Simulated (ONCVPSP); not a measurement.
Run report: Nd, pseudopotential generation

Neodymium (Nd, Z = 60), core [Kr] 4d10, reference valence 4f4 5s2 5p6 6s2, valence charge 14. Computed at this level: ONCV potential, PBE, scalar-relativistic, made with ONCVPSP 4.0.1.

Input:
```
# ATOM AND REFERENCE CONFIGURATION
# atsym  z   nc   nv     iexc    psfile
  Nd 60.00    9    4        4      upf
#
#   n    l    f
    1    0    2.00
    2    0    2.00
    2    1    6.00
    3    0    2.00
    3    1    6.00
    3    2   10.00
    4    0    2.00
    4    1    6.00
    4    2   10.00
    4    3    4.00
    5    0    2.00
    5    1    6.00
    6    0    2.00
#
# PSEUDOPOTENTIAL AND OPTIMIZATION
# lmax
    3
#
#   l,   rc,      ep,       ncon, nbas, qcut
    0    2.75    0.00    3    7    3.80
    1    2.75    0.00    4    7    6.00
    2    2.40    0.03    3    8    4.40
    3    1.15    0.00    3    8   16.00
#
# LOCAL POTENTIAL
# lloc, lpopt,  rc(5),   dvloc0
    4    3    0.90   -1.00
#
# VANDERBILT-KLEINMAN-BYLANDER PROJECTORs
# l, nproj, debl
    0    2    0.60
    1    2    1.60
    2    2    0.80
    3    3    1.90
#
# MODEL CORE CHARGE
# icmod, fcfact, rcfact
    3    4.75    1.40
#
# LOG DERIVATIVE ANALYSIS
# epsh1, epsh2, depsh
   -3.00    5.00    0.02
#
# OUTPUT GRID
# rlmax, drl
    6.00    0.01
#
# TEST CONFIGURATIONS
# ncnf
    4
# nvcnf
#   n    l    f
    4
    4    3    4.00
    5    0    2.00
    5    1    6.00
    6    0    1.00
#
    4
    4    3    4.00
    5    0    2.00
    5    1    6.00
    6    0    0.00
#
    4
    4    3    3.00
    5    0    2.00
    5    1    6.00
    6    0    0.00
#
    5
    4    3    4.00
    5    0    2.00
    5    1    6.00
    6    0    0.00
    5    2    1.00
#
```

Hardware: 1 CPU thread, shared host.

Run as:
```bash
oncvpsp.x < Nd.dat > Nd.out
```

Log (extracts):
```
ONCVPSP  (Optimized Norm-Conservinng Vanderbilt PSeudopotential)
scalar-relativistic version 4.0.1

#   n    l    f        energy (Ha)
    1    0    2.00    -1.5950596E+03
    2    0    2.00    -2.5798917E+02
    2    1    6.00    -2.3061490E+02
    3    0    2.00    -5.5971809E+01
    3    1    6.00    -4.7340061E+01
    3    2   10.00    -3.5370641E+01
    4    0    2.00    -1.1130775E+01
    4    1    6.00    -8.3042634E+00
    4    2   10.00    -4.2877124E+00
    4    3    4.00    -6.4376688E-02
    5    0    2.00    -1.4870208E+00
    5    1    6.00    -8.1176856E-01
    6    0    2.00    -1.2869980E-01

Reference configufation results
  iterations    36
  all-electron total energy (Ha)   -9.62398475D+03

Begin loop to  construct optimized pseudo wave functions
and semi-local pseudopoentials for all angular momenta

Calculating optimized projector #   1

 for l=   0

    Fraction of norm inside rc  0.984262
    Optimizing pswf for qcut=   3.80 a_B^-1,  ecut=   7.24 Ha
    Residual kinetic energy error=  2.60D-06 Ha

    Energy error per electron        Cutoff
         Ha          eV             Ha
         0.01000     0.27211        2.36
         0.00100     0.02721        3.26
         0.00010     0.00272        3.97
         0.00001     0.00027        5.80

Calculating optimized projector #   2

 for l=   0

    Fraction of norm inside rc  0.111368
    Optimizing pswf for qcut=   3.80 a_B^-1,  ecut=   7.24 Ha
    Residual kinetic energy error=  1.60D-05 Ha

    Energy error per electron        Cutoff
         Ha          eV             Ha
         0.01000     0.27211        1.82
         0.00100     0.02721        2.76
         0.00010     0.00272        5.61
         0.00001     0.00027        8.26

   Wellstate for l =  1  n =  7
     eigenvalue =   0.7882
     asymptotic potential =   1.2882
     half-point radius =  5.6451

Calculating optimized projector #   1

 for l=   1

    Fraction of norm inside rc  0.937959
    Optimizing pswf for qcut=   6.00 a_B^-1,  ecut=  18.01 Ha
    Residual kinetic energy error=  1.62D-08 Ha

    Energy error per electron        Cutoff
         Ha          eV             Ha
         0.01000     0.27211        4.29
         0.00100     0.02721        5.57
         0.00010     0.00272        7.97
         0.00001     0.00027       12.31

Calculating optimized projector #   2

 for l=   1

    Fraction of norm inside rc  0.181746
    Optimizing pswf for qcut=   6.00 a_B^-1,  ecut=  18.01 Ha
    Residual kinetic energy error=  6.89D-08 Ha

    Energy error per electron        Cutoff
         Ha          eV             Ha
         0.01000     0.27211        4.15
         0.00100     0.02721        5.90
         0.00010     0.00272       11.44
         0.00001     0.00027       14.00

WARNING wellstate: moderately localized bound state found for n= 5 l=  2
WARNING scattering state with energy  0.05000000
WARNING will be used for the first projector

   Wellstate for l =  2  n =  6
     eigenvalue =   0.0500
     asymptotic potential =   0.5500
     half-point radius = 24.2328

   Wellstate for l =  2  n =  6
     eigenvalue =   0.8500
     asymptotic potential =   1.3500
     half-point radius =  4.1379

Calculating optimized projector #   1

 for l=   2

    Fraction of norm inside rc  0.061902
    Optimizing pswf for qcut=   4.40 a_B^-1,  ecut=   9.68 Ha
    Residual kinetic energy error=  1.17D-06 Ha

    Energy error per electron        Cutoff
         Ha          eV             Ha
         0.01000     0.27211        3.13
         0.00100     0.02721        5.16
         0.00010     0.00272        6.95
         0.00001     0.00027        8.50

Calculating optimized projector #   2

 for l=   2

    Fraction of norm inside rc  0.255255
    Optimizing pswf for qcut=   4.40 a_B^-1,  ecut=   9.68 Ha
    Residual kinetic energy error=  4.18D-05 Ha

    Energy error per electron        Cutoff
         Ha          eV             Ha
         0.01000     0.27211        5.66
         0.00100     0.02721        7.65
         0.00010     0.00272        9.14
         0.00001     0.00027       12.50

   Wellstate for l =  3  n =  6
     eigenvalue =   1.8356
     asymptotic potential =   2.3356
     half-point radius =  4.0202

   Wellstate for l =  3  n =  6
     eigenvalue =   3.7356
     asymptotic potential =   4.2356
     half-point radius =  2.6816

Calculating optimized projector #   1

 for l=   3

    Fraction of norm inside rc  0.642330
    Optimizing pswf for qcut=  16.01 a_B^-1,  ecut= 128.11 Ha
    Residual kinetic energy error=  8.05D-05 Ha

    Energy error per electron        Cutoff
         Ha          eV             Ha
         0.01000     0.27211       82.65
         0.00100     0.02721       96.56
         0.00010     0.00272      112.89

Calculating optimized projector #   2

 for l=   3

    Fraction of norm inside rc  0.056718
    Optimizing pswf for qcut=  16.01 a_B^-1,  ecut= 128.11 Ha
    Residual kinetic energy error=  1.73D-07 Ha

    Energy error per electron        Cutoff
         Ha          eV             Ha
         0.01000     0.27211       74.73
         0.00100     0.02721       91.65
         0.00010     0.00272      104.52
         0.00001     0.00027      114.50

Calculating optimized projector #   3

 for l=   3

    Fraction of norm inside rc  0.075413
    Optimizing pswf for qcut=  16.01 a_B^-1,  ecut= 128.11 Ha
    Residual kinetic energy error=  1.28D-06 Ha

    Energy error per electron        Cutoff
         Ha          eV             Ha
         0.01000     0.27211       83.83
         0.00100     0.02721       99.28
         0.00010     0.00272      111.81
         0.00001     0.00027      121.12

Construct Vanderbilt / Kleinmman-Bylander projectors

B matrix Hermiticity error, ll=   0
   1   2    8.9882E-05

  Orthonormal projector coefficients  1.4126E+01  8.3945E-01

B matrix Hermiticity error, ll=   1
   1   2   -1.2373E-04

  Orthonormal projector coefficients  1.0203E+01  6.1335E-01

B matrix Hermiticity error, ll=   2
   1   2   -2.2607E-05

  Orthonormal projector coefficients  6.3625E+00  3.8269E-01

B matrix Hermiticity error, ll=   3
   1   2   -2.8887E-04
   1   3   -6.3449E-04
   2   3   -1.3377E-04

  Orthonormal projector coefficients -2.2045E+01 -8.9409E+00 -1.5746E+00

Model core correction analysis
  based on d2Exc/dn_idn_j

d2excae - all-electron derivatives

   -1.703730D-02   -1.333870D-02   -1.056922D-02   -1.901086D-03
   -1.333838D-02   -2.568591D-02   -2.237377D-02   -1.536120D-03
   -1.056892D-02   -2.237372D-02   -2.267389D-02   -2.635566D-03
   -1.900620D-03   -1.535638D-03   -2.634563D-03   -2.552691D-02

d2excps - pseudofunction derivatives with no core correction

   -4.768427D-02   -2.907360D-02   -1.627939D-02   -3.085270D-03
   -2.907385D-02   -2.903121D-02   -2.192300D-02   -2.002002D-03
   -1.627969D-02   -2.192280D-02   -2.357136D-02   -2.657229D-03
   -3.084965D-03   -2.001097D-03   -2.656222D-03   -2.558482D-02

rms 2nd derivative error    9.731693E-03

rmatch, rhocmatch    1.0677    5.9749

Teter function model core charge with specified parameters

d2excps - pseudofunction derivatives with core correction

   -2.941158D-02   -1.936138D-02   -1.239722D-02   -2.337606D-03
   -1.936149D-02   -2.021399D-02   -1.798744D-02   -1.369216D-03
   -1.239703D-02   -1.798718D-02   -2.091827D-02   -2.440358D-03
   -2.337160D-03   -1.368722D-03   -2.439350D-03   -2.552861D-02

rms 2nd derivative error    4.361590E-03

Pseudoatom total energy  -58.520311

Diagnostic tests using Vanderbilt-Kleinman-Bylander pseudopotentials
  1 or more projectors used as specified by nproj input data

   l    rcore       rmatch      e in        delta e   norm test  slope test

   0   2.7639347   2.8478538  -1.4870208   0.0000039   1.0001510   1.0001419
   0   2.7639347   2.8478538  -0.1286998   0.0000045   1.0000411   0.9999652

   1   2.7639347   2.8478538  -0.8117686  -0.0000006   1.0000284   1.0000277
   1   2.7639347   2.8478538   0.7882315   0.0000086   1.0000617   1.0000617

   2   2.4086529   2.4817849   0.0500000  -0.0000046   1.0000716   1.0000716
   2   2.4086529   2.4817849   0.8500000  -0.0000009   1.0001612   1.0001612

   3   1.1540446   1.1890839  -0.0643767  -0.0000034   1.0002231   1.0000924
   3   1.1540446   1.1890839   1.8356233  -0.0000074   1.0004904   1.0004904
   3   1.1540446   1.1890839   3.7356233   0.0001338   1.0005427   1.0005427

 Testing for bound ghosts
   n   l    E NL Schr. Eq   E Basis Diag.   E Cutoff

       0                       -5.578062     25.07  WARNING - GHOST(-)
   1   0       -1.487017       -1.486938     25.07
   2   0       -0.128695       -0.119280     25.07

   2   1       -0.811769       -0.811677     29.36

   3   2       -0.070480       -0.061516     59.34

   4   3       -0.064380       -0.050358    370.32

 Testing for highly-localized positive-energy ghosts
       l    <radius>/rc     E Basis Diag.   E Cutoff

       1        0.188523       -0.117825     29.36  WARNING - GHOST(+)

       2        0.943995        4.410238     59.34  WARNING - GHOST(+)

Test configuration 0

   n   l     f        eae           eps        diff
   1   0  2.0000-1595.05963554
   2   0  2.0000 -257.98917174
   2   1  6.0000 -230.61490311
   3   0  2.0000  -55.97180871
   3   1  6.0000  -47.34006124
   3   2 10.0000  -35.37064077
   4   0  2.0000  -11.13077455
   4   1  6.0000   -8.30426339
   4   2 10.0000   -4.28771236
   4   3  4.0000   -0.06437669   -0.06438012   -3.44D-06
   5   0  2.0000   -1.48702078   -1.48701686    3.92D-06
   5   1  6.0000   -0.81176856   -0.81176912   -5.65D-07
   6   0  2.0000   -0.12869980   -0.12869529    4.51D-06

    Total energies and differences
      AE_ref= -9.62398475D+03  AE_tst= -9.62398475D+03  dif=  0.00D+00
      PS_ref= -5.85203107D+01  PS_tst= -5.85203107D+01  dif= -1.21D-13
      PSP excitation error=  1.21D-13

Test configuration 1

   n   l     f        eae           eps        diff
   1   0  2.0000-1595.27747701
   2   0  2.0000 -258.20594581
   2   1  6.0000 -230.83182339
   3   0  2.0000  -56.18716517
   3   1  6.0000  -47.55544773
   3   2 10.0000  -35.58615903
   4   0  2.0000  -11.34663090
   4   1  6.0000   -8.52032069
   4   2 10.0000   -4.50410251
   4   3  4.0000   -0.28104706   -0.28173922   -6.92D-04
   5   0  2.0000   -1.70631656   -1.70584772    4.69D-04
   5   1  6.0000   -1.03057301   -1.03032653    2.46D-04
   6   0  1.0000   -0.30128733   -0.30121925    6.81D-05

    Total energies and differences
      AE_ref= -9.62398475D+03  AE_tst= -9.62377116D+03  dif=  2.14D-01
      PS_ref= -5.85203107D+01  PS_tst= -5.83071572D+01  dif=  2.13D-01
      PSP excitation error=  4.36D-04

Test configuration 2

   n   l     f        eae           eps        diff
   1   0  2.0000-1595.53513128
   2   0  2.0000 -258.46193054
   2   1  6.0000 -231.08799272
   3   0  2.0000  -56.44119771
   3   1  6.0000  -47.80951793
   3   2 10.0000  -35.84041023
   4   0  2.0000  -11.60115973
   4   1  6.0000   -8.77507814
   4   2 10.0000   -4.75921651
   4   3  4.0000   -0.53560608   -0.53769116   -2.09D-03
   5   0  2.0000   -1.96352089   -1.96279954    7.21D-04
   5   1  6.0000   -1.28557034   -1.28498312    5.87D-04

    Total energies and differences
      AE_ref= -9.62398475D+03  AE_tst= -9.62337475D+03  dif=  6.10D-01
      PS_ref= -5.85203107D+01  PS_tst= -5.79107560D+01  dif=  6.10D-01
      PSP excitation error=  4.48D-04

Test configuration 3

psatom: WARNING lschvkbb convergence error n,l,iter=   4   3   3
ea(ii),et,emin,emax -6.438012E-02 -7.081814E-02 -7.081814E-02 -7.081814E-02
run_config: WARNING for fully non-local PS atom, stg. 1
 WARNING no output for configuration 4

Test configuration 4

   n   l     f        eae           eps        diff
   1   0  2.0000-1595.21602403
   2   0  2.0000 -258.14210671
   2   1  6.0000 -230.76798918
   3   0  2.0000  -56.12558096
   3   1  6.0000  -47.49383222
   3   2 10.0000  -35.52413174
   4   0  2.0000  -11.28431349
   4   1  6.0000   -8.45760700
   4   2 10.0000   -4.44049424
   4   3  4.0000   -0.21729503   -0.22048076   -3.19D-03
   5   0  2.0000   -1.63888998   -1.64082462   -1.93D-03
   5   1  6.0000   -0.96735051   -0.96688004    4.70D-04
   5   2  1.0000   -0.22520784   -0.22455360    6.54D-04

    Total energies and differences
      AE_ref= -9.62398475D+03  AE_tst= -9.62373177D+03  dif=  2.53D-01
      PS_ref= -5.85203107D+01  PS_tst= -5.82671650D+01  dif=  2.53D-01
      PSP excitation error= -1.66D-04
```

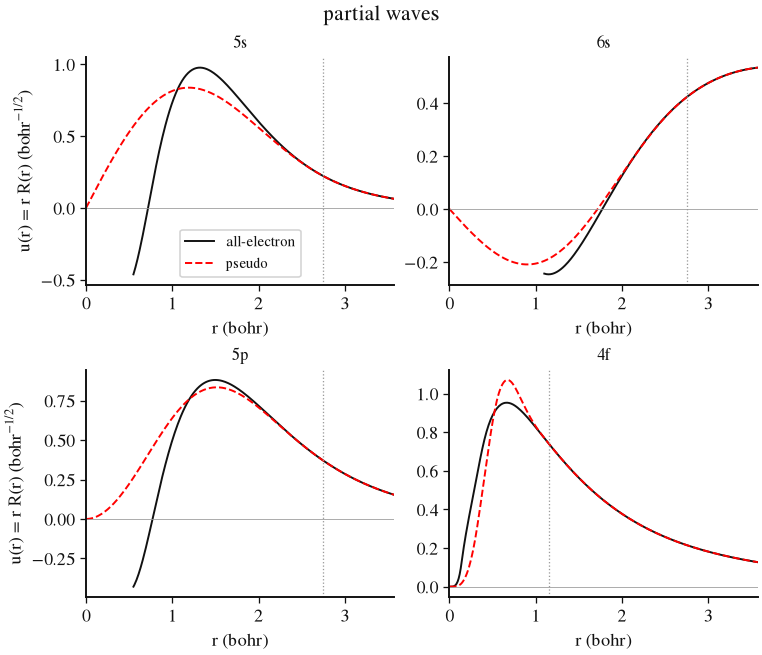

Fig. 1: All-electron valence functions (solid) with their pseudo partners (dashed). Dotted lines mark the matching radii. The innermost oscillations of some all-electron curves aren't drawn. Pseudo-waves: 5s has no node; 6s has a node at about 1.7 bohr; 5p has no node; 4f has no node. A node in 6s is expected, since a lower shell of the same l is also in the valence and the two must stay orthogonal.

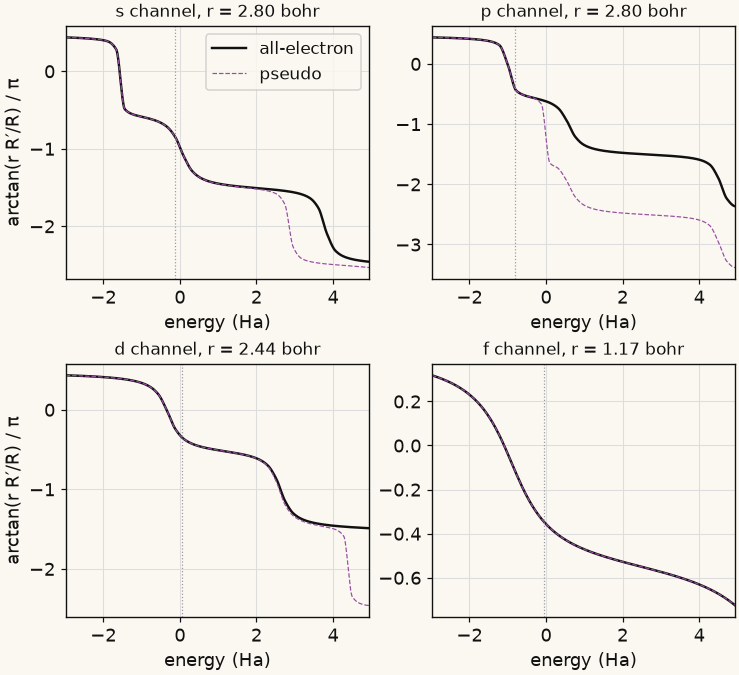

Fig. 2: Unwrapped phase arctan(r R′/R) in units of π against energy, all-electron (solid) and pseudo (dashed); the pseudo phase is matched to the all-electron one at the reference energy. Here R(r) is the radial function. A near-vertical step is a level narrower than the spacing of the points behind the curves. The dotted line marks the reference energy of the channel.

- Ghost states: Going away from the reference energies, the phases part by more than π/2 in: s at about 2.9 Ha (above its reference energy, pseudo phase lower); p at about -0.0 Ha (above its reference energy, pseudo phase lower, at the flagged ghost); d at about 4.4 Ha (above its reference energy, pseudo phase lower, at the flagged ghost). Such a step is either a state that only one of the two atoms has or an ordinary level shifted in energy. The separate test gives: GHOST(-) flagged for s at -151.8 eV; GHOST(+) flagged for p at -3.2 eV, d at 120.0 eV. The bound ghosts lie below the range of the plot.
- First channel to depart above its reference energy: the p channel: its phase error passes 0.05 rad 0.6 Ha above its reference energy, against 2.3 Ha for s.
- Range over which the phases agree within 0.05 rad: s: up to about 2.1 Ha; p: up to about -0.2 Ha; d: up to about 2.4 Ha; f: over the whole range drawn.

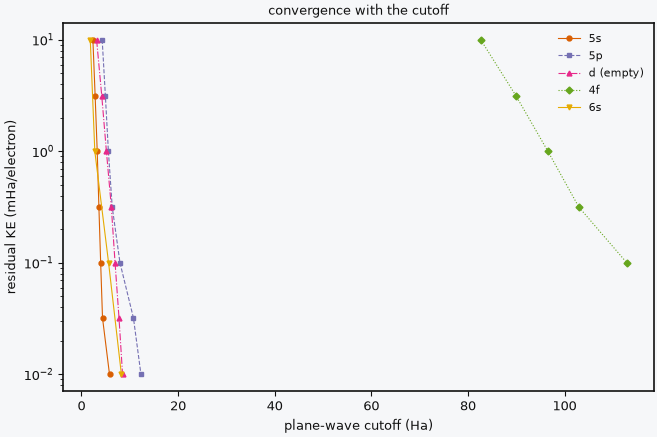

Fig. 3: Residual kinetic energy of the pseudo-waves (the first of each channel, and further valence shells) beyond the plane-wave cutoff, as the generator prints it.

- Cutoffs for 1 mHa per electron: 4f: 97 Ha; 5p: 5.6 Ha; d (empty): 5.2 Ha; 5s: 3.3 Ha; 6s: 2.8 Ha.
- Cutoffs for the occupied states: 97 Ha for 1 mHa and 113 Ha for 0.1 mHa per electron. The first is set by 4f.
- Hardest wave at 1 mHa per electron: 4f, with rc = 1.15 bohr and qcut = 16 1/bohr. The optimisation minimises, but can't always remove, the kinetic energy above qcut²/2 = 128.0 Ha, and a larger rc would as a rule soften the wave at some cost in transferability. The potential isn't sound: its ghost test gives GHOST(-) flagged for s at -151.8 eV; GHOST(+) flagged for p at -3.2 eV, d at 120.0 eV.

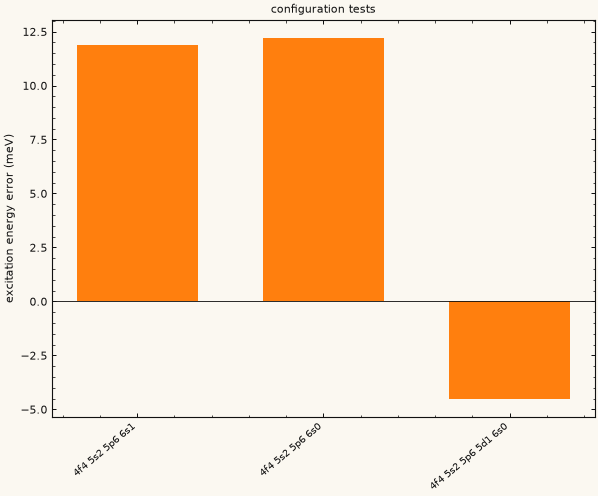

Fig. 4: Errors, all-electron minus pseudo, of the energies of valence configurations relative to the unpolarised reference 4f4 5s2 5p6 6s2. Not all tests gave a result: 1 of 4 tests not solved.

- Worst configuration: 4f4 5s2 5p6 6s0 (charge +2): the error is +12 meV on an all-electron energy of +16.60 eV relative to the reference, or 0.073 %.
- Configurations within 10 meV and within 50 meV: 1 and 3 of 3.

Results in brief:

- outcome: generated, with a ghost state
- cutoffs needed: 97 Ha and 113 Ha (the cutoffs at which the residual kinetic energy of the hardest occupied pseudo-wave falls to 1 and 0.1 mHa per electron)
- ghost test: GHOST(-) flagged for s at -151.8 eV; GHOST(+) flagged for p at -3.2 eV, d at 120.0 eV
- configuration tests: 1 of 4 tests not solved
- rms error of d²Exc/dni dnj: 9.73 mHa without and 4.36 mHa with the model core
- largest excitation error among the tests solved: +12 meV (all-electron minus pseudo) for 4f4 5s2 5p6 6s0
- range over which the phases arctan(r R′/R) at the test radius agree within 0.05 rad (a looser test near the poles than one of phase shifts): s: up to about 2.1 Ha; p: up to about -0.2 Ha; d: up to about 2.4 Ha; f: over the whole range computed
- wall time: 6 s

Remarks:

The potential has a bound ghost state, so it can't be used as it stands. Warnings of the program, in the generation or the tests: wellstate: moderately localized bound state found for n= 5 l= 2; psatom: WARNING lschvkbb convergence error n,l,iter= 4 3 3.
